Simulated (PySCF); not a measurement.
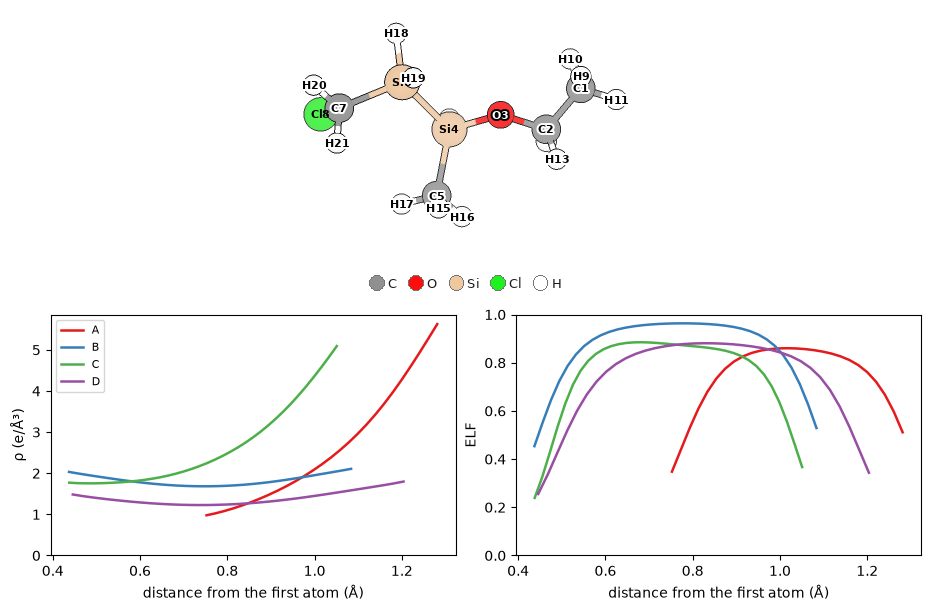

Figure. C₄H₁₃ClOSi₂. Electron density and ELF along straight lines between neighbouring atoms. The curves leave out the atomic cores. The structure is drawn too.

Geometry: GFN2-xTB.

These are results of PBE0/pcSseg-1, SCF density, gas phase, non-relativistic in PySCF 2.14.0, not measurements.

```xyz
21

C     3.4023    0.9946   -0.1456
C     2.4499   -0.0935    0.3257
O     1.1253    0.3379    0.1748
Si   -0.2047   -0.5039   -0.2362
C    -0.6132   -1.8978    1.0068
Si   -1.7162    1.2328   -0.2592
C    -3.4765    0.5020   -0.0441
Cl   -3.7242   -0.7508   -1.2890
H     3.2388    1.9042    0.4259
H     3.2242    1.2109   -1.1958
H     4.4315    0.6710   -0.0169
H     2.6153   -1.0112   -0.2488
H     2.6237   -0.3190    1.3850
H     0.0327   -1.1910   -1.5235
H    -0.7382   -1.5092    2.0156
H     0.1731   -2.6496    1.0446
H    -1.5330   -2.4079    0.7366
H    -1.7827    1.9790   -1.5241
H    -1.6412    2.2620    0.7941
H    -4.2611    1.2390   -0.1877
H    -3.6347    0.0175    0.9162
```

> Which curve belongs to which contact (C–C, C–Cl, C–O and Si–O)? The first atom named is at distance zero.

Curve A: Si–O (1.63 Å): the density is about 1.1 e/Å³ at the midpoint; the ELF peaks at about 0.85 between the atoms (a short, strongly polar bond). Curve B: C–C (1.52 Å): ρ at the midpoint is about 1.7 e/Å³; the ELF peaks at about 0.95 between the atoms: a covalent bond. Curve C: C–O (1.40 Å): ρ at the midpoint is about 2 e/Å³, with its minimum of 1.8 e/Å³ about 0.5 Å from C; the ELF peaks at about 0.90 between the atoms, as expected for a polar covalent bond. Curve D: C–Cl (1.78 Å): ρ is about 1.3 e/Å³ halfway; the ELF peaks at about 0.90 between the atoms: localised, covalent bonding.

Timing: the PBE0/pcSseg-1 NMR shielding run behind this (21 atoms in its input) needed 44 s of wall time on one thread of Intel Xeon 6975P-C, with a peak memory of 1.1 GiB. The host was shared with other jobs.
